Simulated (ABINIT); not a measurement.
Geometry relaxation, with input and output: CuAs (part 1 of 3)

System: CuAs (Ama2, 4 atoms in the cell).
Method: Kohn-Sham DFT of a periodic cell, LDA-Teter, JTH PAW LDA v2.0 (ABINIT 10.8.3).

The structure was built on a prototype by a generator; it need not be a known phase. The run did not end well.

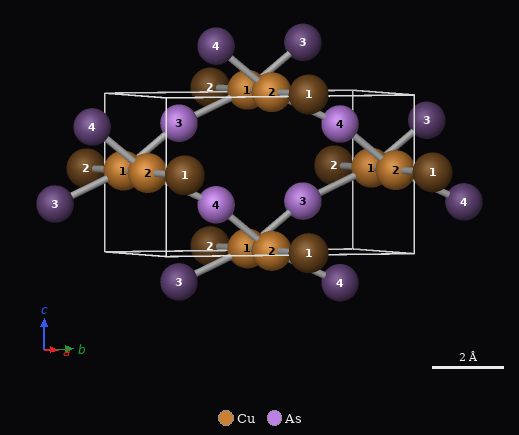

Figure 1. The input geometry (ball-and-stick view of the cell 2 times as large as that of the calculation, set on its symmetry axes, seen at an oblique angle; neighbours outside the cell are drawn fainter; atoms are numbered from 1 in the order of the input).

## The input
```
# Pseudopotentials
pp_dirpath "./"
pseudos "Cu.LDA_PW-JTH.xml, As.LDA_PW-JTH.xml"

# Structure
acell 8.9603640752 8.267589944 8.267589944
rprim
     1.0000000000     0.0000000000     0.0000000000
     0.0000000000     0.8588330063     0.5122556660
     0.0000000000    -0.8588330063     0.5122556660
ntypat 2
znucl 29 33
natom 4
typat 1 1 2 2
chkprim 0
chksymtnons 0
tolsym 1.0e-6
xred
            1/4   0.5323331500   0.5067295400
            3/4   0.5067295400   0.5323331500
            1/4   0.0509981400   0.5770008300
            3/4   0.5770008300   0.0509981400

# Plane-wave basis
ecut 26.0
pawecutdg 48.0
pawovlp -1
ecutsm 0.5

# k points
kptopt 1
ngkpt 4 5 5
nshiftk 1
shiftk 0.0 0.0 0.0

# Exchange and correlation
ixc 1

# Bands and occupations
nband 41
occopt 3
tsmear 0.05 eV

# SCF cycle
nstep 80
tolvrs 1.0e-10

# Output
iomode 3
prteig 0
prtebands 0
prtwf 0
prtden 0

# Relaxation
ionmov 2
optcell 2
ntime 50
tolmxf 2.0e-5
dilatmx 1.08
```

Hardware: 1 thread of Arm Neoverse V1, 24 GiB of memory available, shared host.

Launched with:
```bash
abinit run.abi > log 2>&1
```

## Log
```
.Version 10.8.3 of ABINIT
 Symmetries : space group Am a 2 (# 40); Bravais oC (1-face-center ortho.)
================================================================================
 Values of the parameters that define the memory need of the present run
     intxc =       0    ionmov =       2      iscf =      17    lmnmax =      18
     lnmax =       6     mgfft =      48  mpssoang =       3    mqgrid =    3019
     natom =       4  nloc_mem =       2    nspden =       1   nspinor =       1
    nsppol =       1      nsym =       4    n1xccc =       1    ntypat =       2
    occopt =       3   xclevel =       1
       mpw =        4320          nfft =       97200          nkpt =          27
 PAW method is used; the additional fine FFT grid is defined by:
   mgfftf=        64    nfftf =    230400
================================================================================
================================================================================

--------------------------------------------------------------------------------
------------- Echo of variables that govern the present computation ------------
--------------------------------------------------------------------------------
 -outvars: echo values of preprocessed input variables --------
            acell      8.9603640752E+00  8.2675899440E+00  8.2675899440E+00 Bohr
              amu      6.35460000E+01  7.49215900E+01
          chkprim           0
      chksymtnons           0
          dilatmx      1.08000000E+00
             ecut      2.60000000E+01 Hartree
           ecutsm      5.00000000E-01 Hartree
           ionmov           2
         kptrlatt        4    0    0      0    5    0      0    0    5
          kptrlen      3.58414563E+01
            natom           4
            nband          41
            ngfft          48      45      45
          ngfftdg          64      60      60
             nkpt          27
            nstep          80
             nsym           4
            ntime          50
           ntypat           2
           occopt           3
          optcell           2
        pawecutdg      4.80000000E+01 Hartree
          pawovlp     -1.0000000000E+00
           prtden           0
        prtebands           0
           prteig           0
            prtwf           0
            rprim      1.0000000000E+00  0.0000000000E+00  0.0000000000E+00
                       0.0000000000E+00  8.5883300630E-01  5.1225566600E-01
                       0.0000000000E+00 -8.5883300630E-01  5.1225566600E-01
          spgroup          40
           tolmxf      2.00000000E-05
           tolsym      1.00000000E-06
           tolvrs      1.00000000E-10
           tsmear      1.83746611E-03 Hartree
            typat      1  1  2  2
           useylm           1
           xangst      1.1854051167E+00  9.6203304741E-02  2.3286734010E+00
                       3.5562153501E+00 -9.6203304741E-02  2.3286734010E+00
                       1.1854051167E+00 -1.9764086815E+00  1.4074266273E+00
                       3.5562153501E+00  1.9764086815E+00  1.4074266273E+00
            xcart      2.2400910188E+00  1.8179789837E-01  4.4005549646E+00
                       6.7202730564E+00 -1.8179789837E-01  4.4005549646E+00
                       2.2400910188E+00 -3.7348711208E+00  2.6596508678E+00
                       6.7202730564E+00  3.7348711208E+00  2.6596508678E+00
             xred      2.5000000000E-01  5.3233315000E-01  5.0672954000E-01
                       7.5000000000E-01  5.0672954000E-01  5.3233315000E-01
                       2.5000000000E-01  5.0998140000E-02  5.7700083000E-01
                       7.5000000000E-01  5.7700083000E-01  5.0998140000E-02
            znucl       29.00000   33.00000

================================================================================

 chkinp: Checking input parameters for consistency.

================================================================================
== DATASET  1 ==================================================================

--- !DatasetInfo
iteration_state: {dtset: 1, }
dimensions: {natom: 4, nkpt: 27, mband: 41, nsppol: 1, nspinor: 1, nspden: 1, mpw: 4320, }
cutoff_energies: {ecut:  26.0, pawecutdg:  48.0, }
electrons: {nelect:   6.80000000E+01, charge:   0.00000000E+00, occopt:   3.00000000E+00, tsmear:   1.83746611E-03, }
meta: {optdriver: 0, ionmov: 2, optcell: 2, iscf: 17, paral_kgb: 0, }
...

 Exchange-correlation functional for the present dataset will be:
  LDA: new Teter (4/93) with spin-polarized option - ixc=1
  S. Goedecker, M. Teter, J. Huetter, PRB 54, 1703 (1996)

 Real(R)+Recip(G) space primitive vectors, cartesian coordinates (Bohr,Bohr^-1):
 R(1)=  8.9603641  0.0000000  0.0000000  G(1)=  0.1116026  0.0000000  0.0000000
 R(2)=  0.0000000  7.1004791  4.2351198  G(2)=  0.0000000  0.0704178  0.1180604
 R(3)=  0.0000000 -7.1004791  4.2351198  G(3)=  0.0000000 -0.0704178  0.1180604
 Unit cell volume ucvol=  5.3890102E+02 bohr^3
 Angles (23,13,12)=  1.18371609E+02  9.00000000E+01  9.00000000E+01 degrees

 Coarse grid specifications (used for wave-functions):

 getcut: wavevector=  0.0000  0.0000  0.0000  ngfft=  48  45  45
         ecut(hartree)=     30.326   => boxcut(ratio)=   2.14742

 Fine grid specifications (used for densities):

 getcut: wavevector=  0.0000  0.0000  0.0000  ngfft=  64  60  60
         ecut(hartree)=     55.987   => boxcut(ratio)=   2.12053

--- Pseudopotential description ------------------------------------------------
- pspini: atom type   1  psp file is ./Cu.LDA_PW-JTH.xml
 Pseudopotential format is: paw10
 basis_size (lnmax)=  6 (lmn_size= 18), orbitals=   0   0   1   1   2   2
 Spheres core radius: rc_sph= 2.00090475
 Shapefunction is SIN type: shapef(r)=[sin(pi*r/rshp)/(pi*r/rshp)]**2
 Radius for shape functions =  1.80603571
 Compensation charge density is not taken into account in XC energy/potential

- pspini: atom type   2  psp file is ./As.LDA_PW-JTH.xml
 Pseudopotential format is: paw10
 basis_size (lnmax)=  6 (lmn_size= 18), orbitals=   0   0   1   1   2   2
 Spheres core radius: rc_sph= 2.10391912
 Shapefunction is BESSEL type: shapef(r,l)=aa(1,l)*jl(q(1,l)*r)+aa(2,l)*jl(q(2,l)*r)
 Radius for shape functions =  1.70360438
 Compensation charge density is not taken into account in XC energy/potential

   7.95089147E+03                                ecore*ucvol(ha*bohr**3)
--------------------------------------------------------------------------------

================================================================================

=== [ionmov= 2] Broyden-Fletcher-Goldfarb-Shanno method (forces)
================================================================================

--- Iteration: ( 1/50) Internal Cycle: (1/1)
--------------------------------------------------------------------------------

---SELF-CONSISTENT-FIELD CONVERGENCE--------------------------------------------

--- !BeginCycle
iteration_state: {dtset: 1, itime: 1, icycle: 1, }
solver: {iscf: 17, nstep: 80, nline: 4, wfoptalg: 10, }
tolerances: {tolvrs: 1.00E-10, }
...

     iter   Etot(hartree)      deltaE(h)  residm     nres2
 ETOT  1  -618.27888242403    -6.183E+02 1.128E+01 3.124E+01
 ETOT  2  -624.44555622118    -6.167E+00 9.856E-02 7.282E+00
 ETOT  3  -624.43685143148     8.705E-03 2.786E-02 1.273E+01
 ETOT  4  -624.42717565761     9.676E-03 1.259E-02 4.249E+00
 ETOT  5  -624.41694533461     1.023E-02 5.960E-02 3.135E-02
 ETOT  6  -624.41748529221    -5.400E-04 1.163E-02 2.109E-02
 ETOT  7  -624.41747069441     1.460E-05 3.836E-03 8.769E-03
 ETOT  8  -624.41743768518     3.301E-05 2.098E-03 6.214E-04
 ETOT  9  -624.41743665860     1.027E-06 9.431E-04 2.890E-04
 ETOT 10  -624.41743629917     3.594E-07 8.041E-04 4.271E-06
 ETOT 11  -624.41743631319    -1.402E-08 4.074E-04 9.484E-07
 ETOT 12  -624.41743631406    -8.712E-10 4.061E-04 4.938E-07
 ETOT 13  -624.41743631359     4.677E-10 1.730E-04 2.069E-08
 ETOT 14  -624.41743631363    -3.831E-11 1.400E-04 2.142E-09
 ETOT 15  -624.41743631364    -8.981E-12 5.640E-05 2.993E-09
 ETOT 16  -624.41743631364     9.095E-13 5.794E-05 1.925E-10
 ETOT 17  -624.41743631363     6.139E-12 3.777E-05 4.238E-11

 At SCF step   17       nres2   =  4.24E-11 < tolvrs=  1.00E-10 =>converged.

 Cartesian components of stress tensor (hartree/bohr^3)
  sigma(1 1)=  2.85295842E-04  sigma(3 2)=  0.00000000E+00
  sigma(2 2)= -1.20478659E-04  sigma(3 1)=  0.00000000E+00
  sigma(3 3)=  1.27594938E-04  sigma(2 1)=  0.00000000E+00

--- !ResultsGS
iteration_state: {dtset: 1, itime: 1, icycle: 1, }
comment   : Summary of ground state results
lattice_vectors:
- [  8.9603641,   0.0000000,   0.0000000, ]
- [  0.0000000,   7.1004791,   4.2351198, ]
- [  0.0000000,  -7.1004791,   4.2351198, ]
lattice_lengths: [   8.96036,    8.26759,    8.26759, ]
lattice_angles: [118.372,  90.000,  90.000, ] # degrees, (23, 13, 12)
lattice_volume:   5.3890102E+02
convergence: {deltae:  6.139E-12, res2:  4.238E-11, residm:  3.777E-05, diffor: null, }
etotal    :  -6.24417436E+02
entropy   :   0.00000000E+00
fermie    :   1.58797994E-01
cartesian_stress_tensor: # hartree/bohr^3
- [  2.85295842E-04,   0.00000000E+00,   0.00000000E+00, ]
- [  0.00000000E+00,  -1.20478659E-04,   0.00000000E+00, ]
- [  0.00000000E+00,   0.00000000E+00,   1.27594938E-04, ]
pressure_GPa:  -2.8677E+00
xred      :
- [  2.5000E-01,   5.3233E-01,   5.0673E-01, Cu]
- [  7.5000E-01,   5.0673E-01,   5.3233E-01, Cu]
- [  2.5000E-01,   5.0998E-02,   5.7700E-01, As]
- [  7.5000E-01,   5.7700E-01,   5.0998E-02, As]
cartesian_forces: # hartree/bohr
- [  1.05646721E-30,  -1.27083795E-02,  -1.96092652E-02, ]
- [ -3.52155738E-31,   1.27083795E-02,  -1.96092652E-02, ]
- [  3.52155738E-31,   2.31781800E-02,   1.96092652E-02, ]
- [ -1.05646721E-30,  -2.31781800E-02,   1.96092652E-02, ]
force_length_stats: {min:   2.33672033E-02, max:   3.03603576E-02, mean:   2.68637804E-02, }
...

 Integrated electronic density in atomic spheres:
 ------------------------------------------------
 Atom  Sphere_radius  Integrated_density
    1        2.00090         17.43510619
    2        2.00090         17.43510619
    3        2.10392         12.60296720
    4        2.10392         12.60296720

---OUTPUT-----------------------------------------------------------------------

 Cartesian coordinates (xcart) [bohr]
  2.24009101880000E+00  1.81797898367052E-01  4.40055496456461E+00
  6.72027305640000E+00 -1.81797898367052E-01  4.40055496456461E+00
  2.24009101880000E+00 -3.73487112080743E+00  2.65965086781719E+00
  6.72027305640000E+00  3.73487112080743E+00  2.65965086781719E+00
 Reduced coordinates (xred)
  2.50000000000000E-01  5.32333150000000E-01  5.06729540000000E-01
  7.50000000000000E-01  5.06729540000000E-01  5.32333150000000E-01
  2.50000000000000E-01  5.09981400000000E-02  5.77000830000000E-01
  7.50000000000000E-01  5.77000830000000E-01  5.09981400000000E-02
 Cartesian forces (fcart) [Ha/bohr]; max,rms= 2.31782E-02 1.56406E-02 (free atoms)
  1.05646721307369E-30 -1.27083794951513E-02 -1.96092651862267E-02
 -3.52155737691230E-31  1.27083794951513E-02 -1.96092651862267E-02
  3.52155737691230E-31  2.31781800318935E-02  1.96092651862267E-02
 -1.05646721307369E-30 -2.31781800318935E-02  1.96092651862267E-02
 Gradient of E wrt nuclear positions in reduced coordinates (gred)
 -9.46633086265214E-30  1.73283170452424E-01 -7.18799622051370E-03
  3.15544362088405E-30 -7.18799622051370E-03  1.73283170452424E-01
 -3.15544362088405E-30 -2.47623770621774E-01  8.15285963898638E-02
  9.46633086265214E-30  8.15285963898639E-02 -2.47623770621774E-01
 Scale of Primitive Cell (acell) [bohr]
  8.96036407520000E+00  8.26758994400000E+00  8.26758994400000E+00
 Real space primitive translations (rprimd) [bohr]
  8.96036407520000E+00  0.00000000000000E+00  0.00000000000000E+00
  0.00000000000000E+00  7.10047912646117E+00  4.23511979297862E+00
  0.00000000000000E+00 -7.10047912646117E+00  4.23511979297862E+00
 Unitary Cell Volume (ucvol) [Bohr^3]=  5.38901020498030E+02
 Angles (23,13,12)= [degrees]
  1.18371608671488E+02  9.00000000000000E+01  9.00000000000000E+01
 Lengths [Bohr]
  8.96036407520000E+00  8.26758994424554E+00  8.26758994424554E+00
 Stress tensor in cartesian coordinates (strten) [Ha/bohr^3]
  2.85295841844425E-04  0.00000000000000E+00  0.00000000000000E+00
  0.00000000000000E+00 -1.20478658789374E-04  0.00000000000000E+00
  0.00000000000000E+00  0.00000000000000E+00  1.27594938269988E-04
 Total energy (etotal) [Ha]= -6.24417436313630E+02

--- Iteration: ( 2/50) Internal Cycle: (1/1)
--------------------------------------------------------------------------------

---SELF-CONSISTENT-FIELD CONVERGENCE--------------------------------------------

--- !BeginCycle
iteration_state: {dtset: 1, itime: 2, icycle: 1, }
solver: {iscf: 17, nstep: 80, nline: 4, wfoptalg: 10, }
tolerances: {tolvrs: 1.00E-10, }
...

     iter   Etot(hartree)      deltaE(h)  residm     nres2
 ETOT  1  -624.48084583686    -6.245E+02 4.783E+04 3.755E+01
 ETOT  2  -624.57117960564    -9.033E-02 1.967E+01 1.306E+02
 ETOT  3  -624.42818349350     1.430E-01 3.554E+00 1.326E+01
 ETOT  4  -624.42280060236     5.383E-03 2.631E+00 1.063E+00
 ETOT  5  -624.42223517936     5.654E-04 6.328E-01 3.268E-01
 ETOT  6  -624.42172562379     5.096E-04 2.563E-01 4.070E-02
 ETOT  7  -624.42165817520     6.745E-05 1.469E-01 1.428E-03
 ETOT  8  -624.42166461122    -6.436E-06 1.346E-02 3.659E-04
 ETOT  9  -624.42166412755     4.837E-07 2.356E-03 6.026E-05
 ETOT 10  -624.42166414952    -2.196E-08 6.801E-04 1.112E-05
 ETOT 11  -624.42166414650     3.010E-09 4.161E-05 1.114E-06
 ETOT 12  -624.42166414560     9.078E-10 4.858E-06 3.648E-07
 ETOT 13  -624.42166414537     2.237E-10 4.649E-06 9.100E-08
 ETOT 14  -624.42166414514     2.317E-10 3.144E-06 1.041E-08
 ETOT 15  -624.42166414516    -1.569E-11 2.953E-06 3.105E-09
 ETOT 16  -624.42166414514     1.387E-11 2.016E-06 2.946E-10
 ETOT 17  -624.42166414515    -2.274E-12 1.882E-06 1.253E-10
 ETOT 18  -624.42166414514     6.594E-12 1.296E-06 2.727E-12

 At SCF step   18       nres2   =  2.73E-12 < tolvrs=  1.00E-10 =>converged.

 Cartesian components of stress tensor (hartree/bohr^3)
  sigma(1 1)=  2.55189048E-04  sigma(3 2)=  0.00000000E+00
  sigma(2 2)= -1.04384879E-04  sigma(3 1)=  0.00000000E+00
  sigma(3 3)=  1.52172519E-04  sigma(2 1)=  0.00000000E+00

--- !ResultsGS
iteration_state: {dtset: 1, itime: 2, icycle: 1, }
comment   : Summary of ground state results
lattice_vectors:
- [  8.8836734,   0.0000000,   0.0000000, ]
- [  0.0000000,   7.1261428,   4.2189084, ]
- [  0.0000000,  -7.1261428,   4.2189084, ]
lattice_lengths: [   8.88367,    8.28137,    8.28137, ]
lattice_angles: [118.746,  90.000,  90.000, ] # degrees, (23, 13, 12)
lattice_volume:   5.3416718E+02
convergence: {deltae:  6.594E-12, res2:  2.727E-12, residm:  1.296E-06, diffor: null, }
etotal    :  -6.24421664E+02
entropy   :   0.00000000E+00
fermie    :   1.61995571E-01
cartesian_stress_tensor: # hartree/bohr^3
- [  2.55189048E-04,   0.00000000E+00,   0.00000000E+00, ]
- [  0.00000000E+00,  -1.04384879E-04,   0.00000000E+00, ]
- [  0.00000000E+00,   0.00000000E+00,   1.52172519E-04, ]
pressure_GPa:  -2.9713E+00
xred      :
- [  2.5000E-01,   5.2912E-01,   5.0531E-01, Cu]
- [  7.5000E-01,   5.0531E-01,   5.2912E-01, Cu]
- [  2.5000E-01,   5.4945E-02,   5.7768E-01, As]
- [  7.5000E-01,   5.7768E-01,   5.4945E-02, As]
cartesian_forces: # hartree/bohr
- [  1.06558744E-30,  -4.57589222E-03,  -1.51797744E-02, ]
- [ -3.55195814E-31,   4.57589222E-03,  -1.51797744E-02, ]
- [ -3.55195814E-31,   1.54935372E-02,   1.51797744E-02, ]
- [ -3.55195814E-31,  -1.54935372E-02,   1.51797744E-02, ]
force_length_stats: {min:   1.58544738E-02, max:   2.16904413E-02, mean:   1.87724576E-02, }
...

 Integrated electronic density in atomic spheres:
 ------------------------------------------------
 Atom  Sphere_radius  Integrated_density
    1        2.00090         17.43718239
    2        2.00090         17.43718239
    3        2.10392         12.60136531
    4        2.10392         12.60136531

---OUTPUT-----------------------------------------------------------------------
```

Cost: the LDA-Teter cell relaxation behind this (4 atoms in its input) was stopped at its time limit after 25 min of wall time on one thread of Arm Neoverse V1. The machine was shared, so the time is rough.
